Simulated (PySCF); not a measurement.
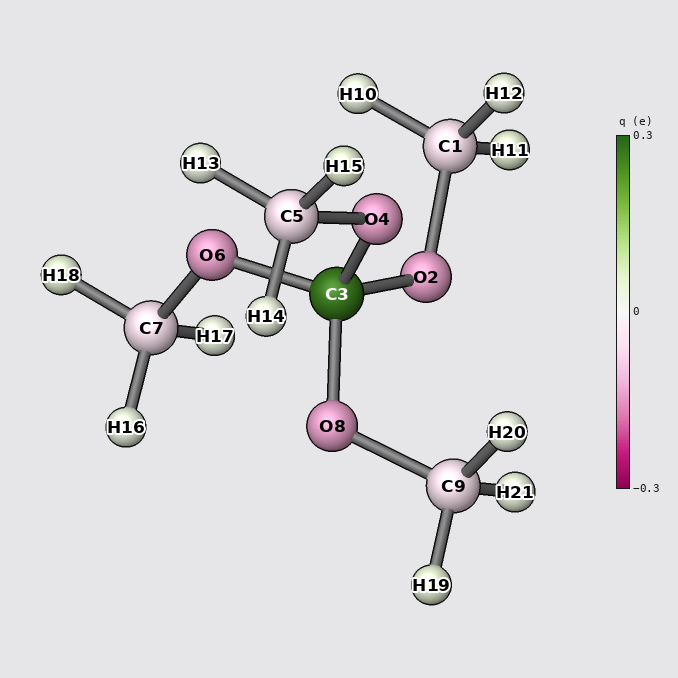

Atoms are coloured by their Hirshfeld charges. The geometry was computed by an optimisation with PBE0-D3(BJ)/def2-SVP. No frequency run is at hand to confirm it as a minimum. Level of theory: PBE0/pcSseg-1, gas phase (PySCF 2.14.0).

Which atom carries the highest charge (most positive or least negative)?

Answer. C3 (0.27 e).

And the lowest?

Answer. O2, O4, O6, O8 (−0.14 e).

List the Hirshfeld charges.

```json
{"atom": "C1", "value (e)": "−0.05"}
{"atom": "O2", "value (e)": "−0.14"}
{"atom": "C3", "value (e)": "0.27"}
{"atom": "O4", "value (e)": "−0.14"}
{"atom": "C5", "value (e)": "−0.05"}
{"atom": "O6", "value (e)": "−0.14"}
{"atom": "C7", "value (e)": "−0.05"}
{"atom": "O8", "value (e)": "−0.14"}
{"atom": "C9", "value (e)": "−0.05"}
{"atom": "H10", "value (e)": "0.03"}
{"atom": "H11", "value (e)": "0.05"}
{"atom": "H12", "value (e)": "0.03"}
{"atom": "H13", "value (e)": "0.03"}
{"atom": "H14", "value (e)": "0.03"}
{"atom": "H15", "value (e)": "0.05"}
{"atom": "H16", "value (e)": "0.03"}
{"atom": "H17", "value (e)": "0.03"}
{"atom": "H18", "value (e)": "0.05"}
{"atom": "H19", "value (e)": "0.05"}
{"atom": "H20", "value (e)": "0.03"}
{"atom": "H21", "value (e)": "0.03"}
```

Time and hardware: the PBE0/pcSseg-1 NMR shielding run behind this (21 atoms in its input) took 32 s of wall time on one thread (processor not recorded).
